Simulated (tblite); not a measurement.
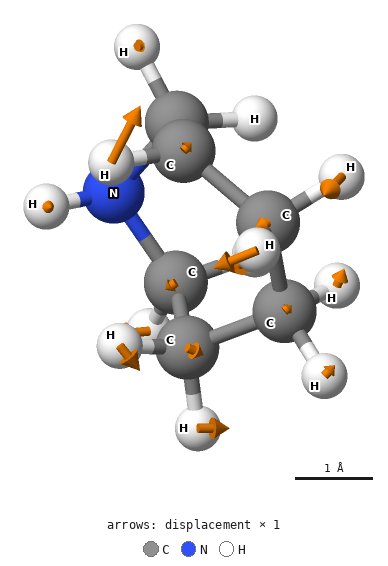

A relaxation of C$_{6}$H$_{12}$N (multiplicity 2). The starting structure is drawn; orange arrows show the displacements, at their true length. The two geometries are superimposed by the best rigid fit.

Style: ball-and-stick. Shown from a free direction.

Level of theory: GFN2-xTB geometry optimisation, gas phase (tblite). 

Which element moves most?

Hydrogen: up to 0.85 Å, against 0.27 Å for carbon.

What happened in the run?

An H atom moves most after the best rigid fit: 0.85 Å. By element the largest moves are H 0.85 Å, C 0.27 Å, N 0.07 Å. Among the contacts that change: C–H 1.128 → 1.092 Å, C–C 1.500 → 1.531 Å, C–C 1.497 → 1.484 Å, C–H 1.088 → 1.078 Å. Bond angles that change, for instance: C–N–C 106.1° → 115.0°, C–C–C 105.6° → 113.5°, N–C–H 114.2° → 106.9°. After 104 geometry steps the energy has fallen by 16.1 kcal/mol.

Cost: the GFN2-xTB geometry optimisation behind this (19 atoms in its input) needed 0.47 s of wall time on one thread of Arm Neoverse V2, with a peak memory of 0.18 GiB. The host was shared with other jobs, which can slow a run.
